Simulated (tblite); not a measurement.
# Geometry relaxation of C$_{6}$H$_{10}$O$_{2}$

System: C$_{6}$H$_{10}$O$_{2}$, SMILES C=CCOC(=O)CC.
Method: GFN2-xTB geometry optimisation, gas phase (tblite 0.8.0).

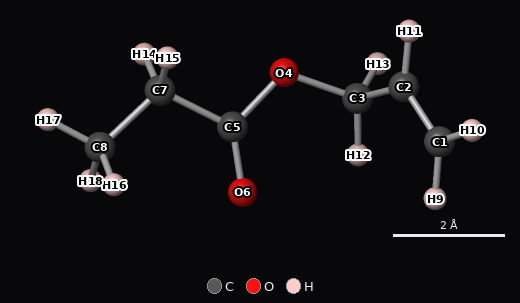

Figure 1. The structure as given in the input (ball-and-stick view, seen at a tilt; atoms are numbered from 1 in the order of the input). Bond lengths as drawn: C–C 1.35 to 1.52 Å, C–H 1.08 to 1.10 Å and C–O 1.21 to 1.45 Å.

The input
```
{"job": {"xc": "GFN2-xTB", "basis": "xTB", "kind": "relax"}, "charge": 0, "multiplicity": 1}
C      3.152300     0.901800    -0.096900
C      2.341900     0.347900    -1.024500
C      1.517200    -0.877500    -0.772600
O      0.136700    -0.511900    -1.000500
C     -0.635000    -0.403700     0.131900
O     -0.268100    -0.598600     1.270000
C     -2.029700     0.009600    -0.285900
C     -2.942600     0.177700     0.920000
H      3.228300     0.500200     0.911500
H      3.722700     1.788700    -0.326200
H      2.287100     0.781500    -2.009000
H      1.681500    -1.320900     0.211800
H      1.761800    -1.635100    -1.508200
H     -2.432600    -0.763700    -0.949700
H     -1.972700     0.963900    -0.823900
H     -2.571800     0.941300     1.611000
H     -3.949300     0.473400     0.593200
H     -3.036400    -0.768200     1.478100
```

The first line tells a small driver script what to run in tblite; the rest is the geometry in Å.

Run on 1 CPU thread, shared host.

Launched with:
```bash
OMP_NUM_THREADS=1 python <driver script> task.json out
```

Output
```
step      E/eV     max force
  0    -708.84532    2.223
  1    -708.92336    1.812
  2    -708.96037    0.345
  3    -708.96662    0.250
  4    -708.97130    0.345
  5    -708.97377    0.151
  6    -708.97565    0.128
  7    -708.97661    0.056
  8    -708.97697    0.053
  9    -708.97763    0.068
 10    -708.97808    0.060
 11    -708.97842    0.041
 12    -708.97865    0.041
 13    -708.97891    0.043
 14    -708.97915    0.042
 15    -708.97935    0.037
 16    -708.97935    0.037
 17    -708.97943    0.033
 18    -708.97957    0.039
 19    -708.97963    0.025
 20    -708.97972    0.037
 21    -708.97980    0.040
 22    -708.97988    0.035
 23    -708.97996    0.029
 24    -708.98005    0.032
 25    -708.98015    0.032
 26    -708.98025    0.027
 27    -708.98034    0.024
 28    -708.98043    0.031
 29    -708.98055    0.033
 30    -708.98070    0.031
 31    -708.98085    0.032
 32    -708.98100    0.027
 33    -708.98114    0.032
 34    -708.98126    0.033
 35    -708.98136    0.031
 36    -708.98145    0.029
 37    -708.98154    0.032
 38    -708.98166    0.036
 39    -708.98184    0.041
 40    -708.98205    0.034
 41    -708.98225    0.029
 42    -708.98245    0.033
 43    -708.98270    0.041
 44    -708.98300    0.048
 45    -708.98334    0.045
 46    -708.98364    0.045
 47    -708.98387    0.052
 48    -708.98385    0.176
 49    -708.98423    0.034
 50    -708.98439    0.023
 51    -708.98483    0.030
 52    -708.98501    0.040
 53    -708.98526    0.045
 54    -708.98559    0.041
 55    -708.98587    0.050
 56    -708.98616    0.073
 57    -708.98638    0.044
 58    -708.98659    0.025
 59    -708.98673    0.025
 60    -708.98686    0.032
 61    -708.98705    0.032
 62    -708.98719    0.024
 63    -708.98728    0.019
 64    -708.98733    0.015
 65    -708.98737    0.016
 66    -708.98741    0.011
 67    -708.98745    0.013
 68    -708.98748    0.015
 69    -708.98752    0.018
 70    -708.98755    0.014
 71    -708.98758    0.019
 72    -708.98761    0.013
 73    -708.98764    0.013
 74    -708.98767    0.016
 75    -708.98772    0.020
 76    -708.98778    0.024
 77    -708.98783    0.021
 78    -708.98788    0.017
 79    -708.98793    0.014
 80    -708.98796    0.013
 81    -708.98799    0.012
 82    -708.98802    0.015
 83    -708.98804    0.020
 84    -708.98806    0.020
 85    -708.98809    0.017
 86    -708.98811    0.012
 87    -708.98813    0.010
 88    -708.98815    0.006
 89    -708.98816    0.009
 90    -708.98816    0.008
 91    -708.98816    0.009
 92    -708.98817    0.009
 93    -708.98817    0.006
 94    -708.98817    0.003
```

Trajectory as extended XYZ (Å, eV, eV/Å), 12 frames, from step=0 to step=94
```
18
Properties=species:S:1:pos:R:3:forces:R:3 step=0 energy=-708.84532
C     3.1523    0.9018   -0.0969   -1.0700  -0.6650  -0.8890
C     2.3419    0.3479   -1.0245    1.4690   0.5610   1.5710
C     1.5172   -0.8775   -0.7726   -0.1330   0.4550  -0.4920
O     0.1367   -0.5119   -1.0005   -0.0970  -0.4710   1.7440
C    -0.6350   -0.4037    0.1319    0.4020   0.0490  -0.1950
O    -0.2681   -0.5986    1.2700   -0.1080   0.0970  -1.3230
C    -2.0297    0.0096   -0.2859   -0.1510   0.0870   0.3080
C    -2.9426    0.1777    0.9200   -0.5180  -0.1770   0.3590
H     3.2283    0.5002    0.9115   -0.0090   0.1250  -0.4000
H     3.7227    1.7887   -0.3262   -0.0250  -0.1190   0.0860
H     2.2871    0.7815   -2.0090   -0.1550  -0.0480  -0.0700
H     1.6815   -1.3209    0.2118   -0.2390   0.3280   0.1550
H     1.7618   -1.6351   -1.5082   -0.0420  -0.2500  -0.3810
H    -2.4326   -0.7637   -0.9497    0.1320   0.1990  -0.0260
H    -1.9727    0.9639   -0.8239    0.0970  -0.2820  -0.0760
H    -2.5718    0.9413    1.6110    0.0140  -0.2100  -0.2190
H    -3.9493    0.4734    0.5932    0.3160  -0.0770   0.0800
H    -3.0364   -0.7682    1.4781    0.1160   0.3980  -0.2310
18
Properties=species:S:1:pos:R:3:forces:R:3 step=8 energy=-708.97697
C     3.1400    0.9027   -0.0979    0.0070  -0.0260  -0.0050
C     2.3694    0.3434   -1.0109   -0.0370   0.0380  -0.0070
C     1.5203   -0.8718   -0.7824   -0.0080   0.0220   0.0120
O     0.1351   -0.5396   -0.9642    0.0000   0.0010   0.0080
C    -0.6323   -0.4020    0.1256   -0.0320   0.0030   0.0180
O    -0.2574   -0.5964    1.2501    0.0260   0.0220  -0.0270
C    -2.0341    0.0113   -0.2743   -0.0150  -0.0090  -0.0140
C    -2.9556    0.1743    0.9274    0.0300  -0.0010  -0.0140
H     3.2281    0.4996    0.8974   -0.0040  -0.0120  -0.0030
H     3.7234    1.7823   -0.3154   -0.0200  -0.0270   0.0250
H     2.2775    0.7732   -1.9990    0.0040   0.0010  -0.0170
H     1.6640   -1.2764    0.2249   -0.0130   0.0280  -0.0200
H     1.7438   -1.6351   -1.5358   -0.0180  -0.0060   0.0410
H    -2.4230   -0.7470   -0.9570    0.0140  -0.0130  -0.0120
H    -1.9636    0.9453   -0.8362    0.0360  -0.0090   0.0090
H    -2.5657    0.9312    1.6030    0.0020  -0.0070  -0.0070
H    -3.9487    0.4721    0.5981    0.0250  -0.0120   0.0220
H    -3.0300   -0.7607    1.4766    0.0030   0.0080  -0.0070
18
Properties=species:S:1:pos:R:3:forces:R:3 step=17 energy=-708.97943
C     3.1358    0.8963   -0.0984    0.0060  -0.0040  -0.0020
C     2.3611    0.3499   -1.0154    0.0020   0.0010   0.0000
C     1.5131   -0.8639   -0.7821    0.0030  -0.0130   0.0000
O     0.1287   -0.5403   -0.9675    0.0080   0.0010   0.0060
C    -0.6336   -0.4005    0.1252    0.0080  -0.0090   0.0200
O    -0.2500   -0.5829    1.2487    0.0000   0.0180  -0.0170
C    -2.0338    0.0065   -0.2766    0.0030   0.0060  -0.0110
C    -2.9511    0.1716    0.9262    0.0090  -0.0030  -0.0070
H     3.2213    0.4853    0.8937   -0.0160  -0.0150   0.0010
H     3.7227    1.7748   -0.3049    0.0080   0.0040   0.0020
H     2.2754    0.7791   -2.0041   -0.0110   0.0120  -0.0020
H     1.6561   -1.2563    0.2291   -0.0050   0.0100   0.0140
H     1.7371   -1.6383   -1.5221    0.0160  -0.0130  -0.0100
H    -2.4175   -0.7505   -0.9636   -0.0070  -0.0010   0.0050
H    -1.9493    0.9403   -0.8362   -0.0280   0.0150  -0.0070
H    -2.5563    0.9286    1.5987    0.0000  -0.0080   0.0010
H    -3.9455    0.4698    0.6037    0.0060  -0.0050   0.0060
H    -3.0230   -0.7632    1.4758    0.0000   0.0040   0.0020
18
Properties=species:S:1:pos:R:3:forces:R:3 step=25 energy=-708.98015
C     3.1360    0.8931   -0.0987   -0.0030  -0.0050   0.0040
C     2.3613    0.3499   -1.0174   -0.0190   0.0060   0.0080
C     1.5154   -0.8653   -0.7813    0.0080   0.0050  -0.0120
O     0.1312   -0.5442   -0.9702   -0.0220   0.0070  -0.0120
C    -0.6318   -0.3941    0.1208   -0.0100  -0.0120  -0.0110
O    -0.2490   -0.5703    1.2452    0.0180   0.0210   0.0170
C    -2.0344    0.0087   -0.2791   -0.0090   0.0010  -0.0070
C    -2.9484    0.1702    0.9270    0.0000  -0.0050  -0.0050
H     3.2145    0.4758    0.8913    0.0130  -0.0070   0.0070
H     3.7251    1.7714   -0.2993    0.0030   0.0050   0.0030
H     2.2682    0.7842   -2.0033    0.0060  -0.0040  -0.0040
H     1.6567   -1.2515    0.2325   -0.0010   0.0010   0.0110
H     1.7454   -1.6423   -1.5174   -0.0060  -0.0050   0.0000
H    -2.4193   -0.7509   -0.9622    0.0020  -0.0110  -0.0050
H    -1.9640    0.9430   -0.8397    0.0120   0.0070  -0.0060
H    -2.5528    0.9263    1.6002   -0.0030  -0.0070  -0.0020
H    -3.9437    0.4677    0.6060    0.0090  -0.0030   0.0150
H    -3.0192   -0.7654    1.4756    0.0050   0.0060  -0.0020
18
Properties=species:S:1:pos:R:3:forces:R:3 step=34 energy=-708.98126
C     3.1342    0.8837   -0.0940    0.0040  -0.0090  -0.0020
C     2.3533    0.3533   -1.0151   -0.0020  -0.0020   0.0050
C     1.5110   -0.8648   -0.7816    0.0160   0.0000  -0.0060
O     0.1253   -0.5598   -0.9813   -0.0170   0.0200  -0.0100
C    -0.6308   -0.3775    0.1094   -0.0100  -0.0100   0.0040
O    -0.2366   -0.5134    1.2358    0.0070   0.0200   0.0120
C    -2.0388    0.0077   -0.2877   -0.0150   0.0060   0.0090
C    -2.9425    0.1644    0.9272   -0.0040  -0.0040   0.0070
H     3.2174    0.4510    0.8893    0.0010   0.0060   0.0070
H     3.7261    1.7626   -0.2834   -0.0020   0.0020  -0.0100
H     2.2591    0.7931   -1.9985   -0.0040   0.0070   0.0060
H     1.6477   -1.2367    0.2380    0.0030  -0.0320   0.0090
H     1.7512   -1.6476   -1.5077    0.0030   0.0000  -0.0060
H    -2.4214   -0.7570   -0.9666    0.0080  -0.0010   0.0020
H    -1.9765    0.9415   -0.8506   -0.0060   0.0040  -0.0030
H    -2.5405    0.9173    1.6001    0.0040   0.0010  -0.0080
H    -3.9432    0.4616    0.6233    0.0180  -0.0080  -0.0110
H    -3.0037   -0.7731    1.4736   -0.0030   0.0000  -0.0040
18
Properties=species:S:1:pos:R:3:forces:R:3 step=42 energy=-708.98245
C     3.1369    0.8704   -0.0867   -0.0120   0.0120   0.0100
C     2.3439    0.3524   -1.0040    0.0150  -0.0110  -0.0030
C     1.5052   -0.8698   -0.7820    0.0210  -0.0080  -0.0050
O     0.1195   -0.5714   -0.9881   -0.0150  -0.0150  -0.0120
C    -0.6273   -0.3476    0.1010   -0.0030  -0.0100  -0.0040
O    -0.2195   -0.4246    1.2282    0.0070   0.0080  -0.0080
C    -2.0432    0.0053   -0.2959   -0.0060   0.0120   0.0170
C    -2.9358    0.1546    0.9273   -0.0170   0.0040   0.0000
H     3.2278    0.4321    0.8930    0.0150  -0.0060   0.0060
H     3.7245    1.7516   -0.2777    0.0100   0.0080   0.0070
H     2.2420    0.8078   -1.9795   -0.0150  -0.0110  -0.0070
H     1.6358   -1.2518    0.2346    0.0210  -0.0010   0.0220
H     1.7541   -1.6485   -1.5093   -0.0090   0.0080  -0.0310
H    -2.4190   -0.7673   -0.9700    0.0290   0.0090   0.0130
H    -1.9994    0.9399   -0.8599   -0.0110  -0.0080  -0.0080
H    -2.5249    0.9075    1.5950   -0.0230  -0.0060   0.0040
H    -3.9388    0.4499    0.6313   -0.0070   0.0040   0.0050
H    -2.9906   -0.7843    1.4726    0.0010   0.0120  -0.0080
18
Properties=species:S:1:pos:R:3:forces:R:3 step=51 energy=-708.98483
C     3.1400    0.8475   -0.0711   -0.0180   0.0070   0.0070
C     2.3276    0.3472   -0.9817    0.0060   0.0070  -0.0110
C     1.4992   -0.8863   -0.7841    0.0260   0.0050  -0.0080
O     0.1091   -0.6104   -0.9944   -0.0160   0.0040  -0.0050
C    -0.6156   -0.2848    0.0841   -0.0030  -0.0070   0.0030
O    -0.1773   -0.2464    1.2018    0.0050   0.0170   0.0080
C    -2.0482    0.0083   -0.3051   -0.0020   0.0030   0.0150
C    -2.9325    0.1410    0.9277   -0.0050  -0.0030  -0.0100
H     3.2580    0.3921    0.8979   -0.0040  -0.0270  -0.0090
H     3.7202    1.7356   -0.2555   -0.0100   0.0000  -0.0040
H     2.2006    0.8243   -1.9439    0.0030   0.0140  -0.0100
H     1.6351   -1.2856    0.2252    0.0070  -0.0110   0.0110
H     1.7563   -1.6431   -1.5313    0.0040  -0.0100   0.0010
H    -2.3945   -0.7884   -0.9664    0.0000   0.0120   0.0210
H    -2.0510    0.9361   -0.8831    0.0180  -0.0100   0.0150
H    -2.5211    0.8930    1.5968   -0.0230  -0.0170  -0.0100
H    -3.9425    0.4292    0.6473    0.0150  -0.0070  -0.0100
H    -2.9722   -0.8031    1.4659   -0.0030   0.0240  -0.0040
18
Properties=species:S:1:pos:R:3:forces:R:3 step=59 energy=-708.98673
C     3.1348    0.8299   -0.0619    0.0100  -0.0110  -0.0060
C     2.3143    0.3459   -0.9737   -0.0050  -0.0010  -0.0010
C     1.4991   -0.8982   -0.7886    0.0000  -0.0010  -0.0070
O     0.1036   -0.6411   -0.9887   -0.0230  -0.0060  -0.0030
C    -0.6019   -0.2402    0.0782   -0.0020   0.0070  -0.0050
O    -0.1395   -0.1068    1.1784    0.0110  -0.0050   0.0060
C    -2.0454    0.0101   -0.3035    0.0020  -0.0040   0.0060
C    -2.9348    0.1324    0.9269    0.0090  -0.0040  -0.0060
H     3.2737    0.3435    0.8889   -0.0080   0.0070   0.0090
H     3.7048    1.7267   -0.2333    0.0030   0.0040   0.0110
H     2.1736    0.8456   -1.9227   -0.0240   0.0000  -0.0010
H     1.6454   -1.3109    0.2143    0.0120   0.0110   0.0100
H     1.7606   -1.6437   -1.5456   -0.0100  -0.0040  -0.0050
H    -2.3770   -0.8014   -0.9531    0.0130   0.0100  -0.0110
H    -2.0698    0.9323   -0.8904    0.0020  -0.0080   0.0190
H    -2.5363    0.8861    1.6012   -0.0050   0.0000  -0.0120
H    -3.9468    0.4098    0.6420    0.0230  -0.0080  -0.0060
H    -2.9671   -0.8137    1.4618   -0.0070   0.0140   0.0030
18
Properties=species:S:1:pos:R:3:forces:R:3 step=68 energy=-708.98748
C     3.1312    0.8239   -0.0618   -0.0020   0.0040  -0.0020
C     2.3069    0.3466   -0.9738   -0.0050  -0.0040   0.0050
C     1.4987   -0.9023   -0.7910    0.0010  -0.0080   0.0000
O     0.1012   -0.6538   -0.9838   -0.0110  -0.0020   0.0000
C    -0.5948   -0.2320    0.0810   -0.0080   0.0120  -0.0050
O    -0.1232   -0.0748    1.1741    0.0010  -0.0070   0.0040
C    -2.0393    0.0095   -0.2997   -0.0080   0.0030   0.0000
C    -2.9352    0.1296    0.9255    0.0010   0.0030  -0.0010
H     3.2726    0.3314    0.8859   -0.0040  -0.0030  -0.0070
H     3.6987    1.7240   -0.2241   -0.0010   0.0070  -0.0040
H     2.1542    0.8528   -1.9177   -0.0010   0.0010   0.0090
H     1.6537   -1.3151    0.2105    0.0050  -0.0040   0.0090
H     1.7570   -1.6453   -1.5512    0.0110  -0.0020  -0.0060
H    -2.3631   -0.8004   -0.9548    0.0010   0.0000  -0.0030
H    -2.0678    0.9338   -0.8826    0.0090   0.0010   0.0040
H    -2.5443    0.8893    1.5971   -0.0040   0.0000   0.0000
H    -3.9454    0.4020    0.6305    0.0070  -0.0050   0.0040
H    -2.9700   -0.8130    1.4661    0.0070   0.0060  -0.0060
18
Properties=species:S:1:pos:R:3:forces:R:3 step=76 energy=-708.98778
C     3.1264    0.8265   -0.0637   -0.0030   0.0010   0.0060
C     2.3006    0.3467   -0.9727    0.0020   0.0010  -0.0040
C     1.4990   -0.9061   -0.7894    0.0050  -0.0050  -0.0030
O     0.1011   -0.6613   -0.9816   -0.0060   0.0000   0.0190
C    -0.5940   -0.2387    0.0838    0.0070   0.0120   0.0110
O    -0.1244   -0.0878    1.1789    0.0040  -0.0100  -0.0220
C    -2.0353    0.0131   -0.2996   -0.0050   0.0020   0.0000
C    -2.9335    0.1322    0.9234   -0.0020   0.0010   0.0030
H     3.2690    0.3321    0.8824    0.0150   0.0030   0.0070
H     3.6912    1.7279   -0.2279   -0.0050   0.0040   0.0060
H     2.1429    0.8537   -1.9148   -0.0050   0.0020  -0.0100
H     1.6568   -1.3190    0.2118    0.0010  -0.0040   0.0020
H     1.7618   -1.6460   -1.5511    0.0010  -0.0090  -0.0020
H    -2.3593   -0.7925   -0.9599   -0.0140   0.0050  -0.0050
H    -2.0548    0.9409   -0.8771   -0.0020  -0.0010  -0.0050
H    -2.5481    0.8954    1.5941    0.0010   0.0020   0.0000
H    -3.9448    0.3983    0.6271    0.0020  -0.0030  -0.0010
H    -2.9633   -0.8091    1.4662    0.0020  -0.0020  -0.0010
18
Properties=species:S:1:pos:R:3:forces:R:3 step=85 energy=-708.98809
C     3.1198    0.8268   -0.0626    0.0060  -0.0030   0.0030
C     2.2920    0.3445   -0.9686    0.0050   0.0040   0.0000
C     1.5002   -0.9153   -0.7882    0.0070   0.0020   0.0010
O     0.1006   -0.6767   -0.9778    0.0000  -0.0020   0.0060
C    -0.5906   -0.2381    0.0835    0.0000   0.0080  -0.0010
O    -0.1179   -0.0776    1.1758   -0.0030  -0.0050  -0.0160
C    -2.0311    0.0192   -0.3011   -0.0070  -0.0010  -0.0010
C    -2.9303    0.1335    0.9217    0.0000   0.0000   0.0020
H     3.2782    0.3285    0.8790    0.0010  -0.0050   0.0050
H     3.6746    1.7350   -0.2243   -0.0090   0.0040  -0.0050
H     2.1215    0.8569   -1.9058   -0.0020   0.0000  -0.0040
H     1.6633   -1.3306    0.2112   -0.0050  -0.0020   0.0030
H     1.7655   -1.6517   -1.5525   -0.0010   0.0000  -0.0010
H    -2.3596   -0.7807   -0.9660    0.0040  -0.0070  -0.0040
H    -2.0480    0.9497   -0.8745    0.0030   0.0030   0.0060
H    -2.5517    0.9013    1.5909   -0.0030   0.0000   0.0010
H    -3.9440    0.3891    0.6240    0.0050   0.0020   0.0030
H    -2.9510   -0.8076    1.4654   -0.0020   0.0020   0.0010
18
Properties=species:S:1:pos:R:3:forces:R:3 step=94 energy=-708.98817
C     3.1188    0.8240   -0.0604    0.0000   0.0010   0.0000
C     2.2887    0.3432   -0.9651    0.0000   0.0020   0.0020
C     1.5000   -0.9188   -0.7873    0.0010   0.0000   0.0010
O     0.0998   -0.6832   -0.9783    0.0000  -0.0010   0.0010
C    -0.5892   -0.2315    0.0789    0.0010   0.0020   0.0000
O    -0.1133   -0.0573    1.1676    0.0010  -0.0010  -0.0030
C    -2.0313    0.0202   -0.3034   -0.0010   0.0010   0.0010
C    -2.9280    0.1317    0.9217    0.0000   0.0010   0.0010
H     3.2840    0.3219    0.8781   -0.0020   0.0000   0.0000
H     3.6671    1.7363   -0.2210    0.0010   0.0000  -0.0010
H     2.1125    0.8595   -1.8993   -0.0010   0.0000   0.0000
H     1.6622   -1.3351    0.2118   -0.0010  -0.0010   0.0000
H     1.7673   -1.6537   -1.5523   -0.0010  -0.0010   0.0000
H    -2.3571   -0.7803   -0.9690   -0.0010   0.0000   0.0010
H    -2.0520    0.9521   -0.8745    0.0010   0.0000  -0.0010
H    -2.5497    0.9006    1.5899    0.0010  -0.0010   0.0010
H    -3.9429    0.3857    0.6270    0.0010  -0.0010  -0.0010
H    -2.9456   -0.8090    1.4659   -0.0010   0.0000  -0.0020
```

Results in brief

| quantity | value |
| --- | --- |
| outcome | converged |
| total energy | −708.9882 eV |
| wall time | 1.7 s |
| peak memory | 0.19 GiB |

Hardware used: one thread of Intel Xeon at 2.5 GHz. The machine was shared with other jobs.
